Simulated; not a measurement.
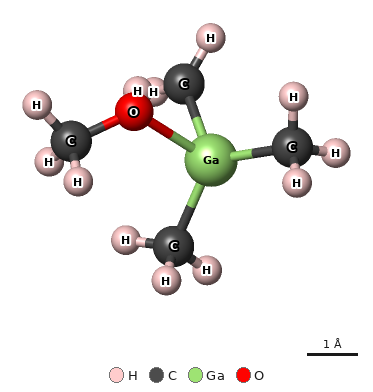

C₄H₁₂GaO (multiplicity 2) (started from a transition state, displaced along its imaginary mode), before the relaxation. A ball-and-stick model, seen face on.

These are results of UKS PBE0-D4/def2-TZVP, not measurements.

Input file:
```yaml
crystal:
  periodic: [false, false, false]
  atoms:
    - {symbol: H, position_ang: [1.022428, -1.042276, 0.316712]}
    - {symbol: C, position_ang: [-0.420421, -1.682051, 1.129230]}
    - {symbol: Ga, position_ang: [-0.582578, 0.235005, 0.455760]}
    - {symbol: C, position_ang: [-1.520565, 0.388782, -1.277480]}
    - {symbol: C, position_ang: [-0.436632, 1.653929, 1.814237]}
    - {symbol: O, position_ang: [1.435547, -0.297732, -0.038086]}
    - {symbol: C, position_ang: [1.896001, -0.450271, -1.380630]}
    - {symbol: H, position_ang: [-0.198508, -1.903513, 2.156233]}
    - {symbol: H, position_ang: [-0.844639, -2.494207, 0.593734]}
    - {symbol: H, position_ang: [-1.202438, 1.253149, -1.868371]}
    - {symbol: H, position_ang: [-1.382246, -0.512890, -1.884032]}
    - {symbol: H, position_ang: [-2.590572, 0.498096, -1.096278]}
    - {symbol: H, position_ang: [-0.249533, 2.650030, 1.375615]}
    - {symbol: H, position_ang: [-1.370624, 1.708522, 2.388167]}
    - {symbol: H, position_ang: [0.379519, 1.420404, 2.521122]}
    - {symbol: H, position_ang: [1.230274, -1.084902, -1.966473]}
    - {symbol: H, position_ang: [2.902322, -0.880527, -1.392694]}
    - {symbol: H, position_ang: [1.932664, 0.540253, -1.846664]}
basis:
  gaussian: {orbitals: def2-TZVP}
magnetization: {spin_polarized: true, initial_magnetization: 1}
hamiltonian: {xc: pbe0, dispersion: d4}
relax: {f_tol: 0.005, max_steps: 200}
```

Run as
```bash
dft run in.yaml --threads 4 --pin off --events-out ev --progress --plain --max-ram 66560MiB --backend cuda --devices 0, --max-vram 37GiB
```

Where does the relaxation end?

The largest move after the best rigid fit is that of H9, 0.66 Å. Largest moves by element: H 0.66 Å, C 0.52 Å, Ga 0.26 Å, O 0.19 Å. Near-neighbour distances that change, for instance: Ga3–O6 2.145 → 2.214 Å, C2–Ga3 2.038 → 1.973 Å, H1–O6 0.922 → 0.963 Å, C2–H9 1.061 → 1.090 Å. Among the angles between lasting bonds that change: H1–O6–Ga3 72.0° → 102.0°, C2–Ga3–O6 76.6° → 91.8°, C5–Ga3–O6 105.5° → 98.5°. Among other motions, groups turn about Ga3–O6 by about 20°. After 29 accepted moves (30 points after the start) the energy has fallen by 0.432 eV. The largest force component goes from 3.6 to 0.0041 eV/Å. The line search rejected the trial step at point 11 of the run, counted from 0. The run took about 90 s of wall time on a shared GPU.

The structure at the end:

```xyz
18

H     1.4371   -1.4282   -0.0011
C    -0.8545   -1.7579    1.4121
Ga   -0.6573   -0.0002    0.5383
C    -1.5008    0.2002   -1.2490
C    -0.2663    1.5852    1.6542
O     1.4093   -0.4703   -0.1011
C     1.9040   -0.0881   -1.3798
H    -0.5287   -1.9729    2.4296
H    -1.3829   -2.5998    0.9647
H    -1.0847    1.0372   -1.8158
H    -1.4105   -0.7053   -1.8554
H    -2.5702    0.3982   -1.1280
H     0.1727    2.3933    1.0633
H    -1.1838    1.9743    2.1049
H     0.4234    1.3414    2.4654
H     1.2931   -0.5014   -2.1856
H     2.9430   -0.4044   -1.4951
H     1.8570    0.9985   -1.4215
```

The end point in the same view:

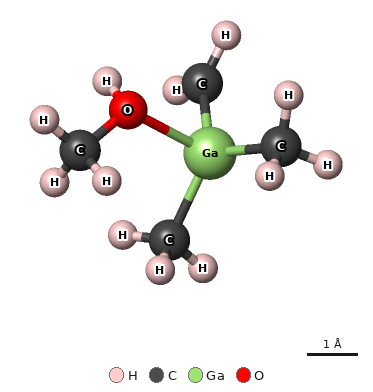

Hardware: one NVIDIA H100 GPU, with 4 threads of AMD EPYC 7R13. The host and GPU were shared with other jobs. The program was a development build.
